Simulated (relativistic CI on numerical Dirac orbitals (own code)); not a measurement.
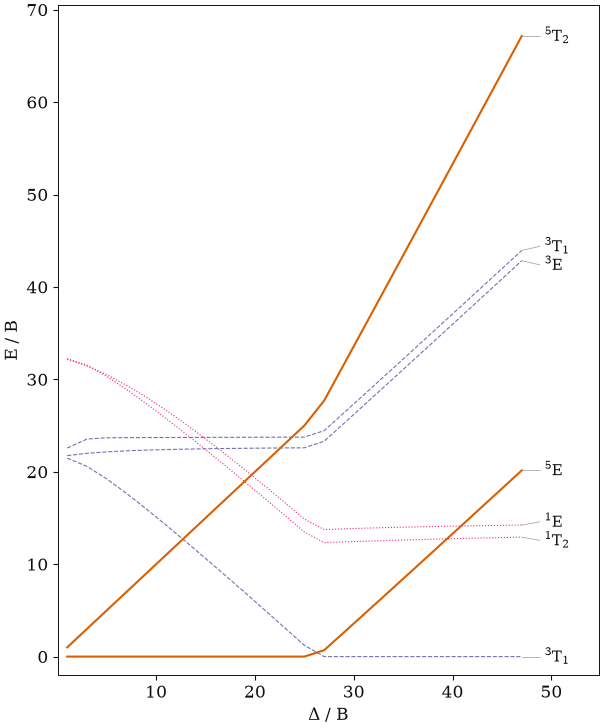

Energies of the terms of d⁴ in an octahedral field as Δ is swept, with B = 560 cm⁻¹, C = 2,460 cm⁻¹. Parametric ligand-field model of a d shell (Racah B and C, crystal field, no spin-orbit coupling), computed by exact diagonalisation. Parity subscripts are left off.

Question: What does the diagram show?

Answer: The ground state changes: ⁵E from Δ/B = 1.00, then ³T₁ from Δ/B = 27.0. This is a change of spin, from S = 2.0 to S = 1.0, between Δ/B = 25.0 and Δ/B = 27.0. At Δ/B = 19.0 the lowest spin-allowed transitions from ⁵E go to ⁵T₂ at 10,600 cm⁻¹ (940 nm).
